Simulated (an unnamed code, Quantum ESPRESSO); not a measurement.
# In2Te2, 1 layer: the dipole at a withheld member of a series

**Set-up.** Quantum ESPRESSO 7.5, PBE, GBRV ultrasoft. Cell and atoms are relaxed without a field with a D3(BJ) correction and then held. Sawtooth field with dipole correction, 17 Å of vacuum in the starting cell, Fermi-Dirac smearing of 0.002 Ry; bands along a path at each field. The series steps the field along the normal.

| field along the normal | dipole (e Å) |
| --- | --- |
| 0 V/Å | 0.000 |
| 0.05 V/Å | 0.035 |
| 0.1 V/Å | 0.071 |
| 0.2 V/Å | 0.141 |
| 0.3 V/Å | 0.212 |

**Question.** What is the dipole at 0.4 V/Å?

**Fit.** The rows at 0.2 V/Å and 0.3 V/Å give a slope of (0.212 − (0.141))/(0.3 − (0.2)) = 0.71, so a straight line gives 0.283 e Å. A parabola through these and the row at 0.1 V/Å gives 0.284 e Å.

**The withheld run.** 0.282 e Å. The line misses by +0.001 and the parabola by +0.002 e Å. Both misses are under 5 % of the step from the nearer row.

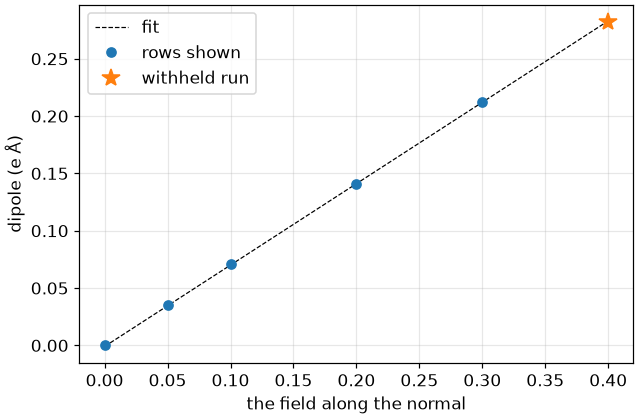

The rows shown, the fit and the withheld run.

Caveats: Ions are held; semilocal gaps are too small; in strong fields empty levels can belong to the vacuum; one stacking. Members without a usable value, or on the other side of zero field or charge, are not listed.

Measured cost of this study's runs, whether or not they are used above (PBE, InTe, 4 atoms), all on 4 MPI ranks of AMD EPYC 9B45 (Zen 5), shared host:

| program | run | k-mesh | cutoff | runs | wall time |
| --- | --- | --- | --- | --- | --- |
| Quantum ESPRESSO's pw.x | SCF | 6×6×1 | 40 Ry | 11 | 15 to 29 s each |
| Quantum ESPRESSO's pp.x | post-processing | – | – | 11 | 1.4 to 1.5 s each |
| Quantum ESPRESSO's pw.x | bands at fixed density | – | 40 Ry | 11 | 14 to 17 s each |

Each time is that of one step. Some steps read the files of earlier runs, which need not all be listed here.
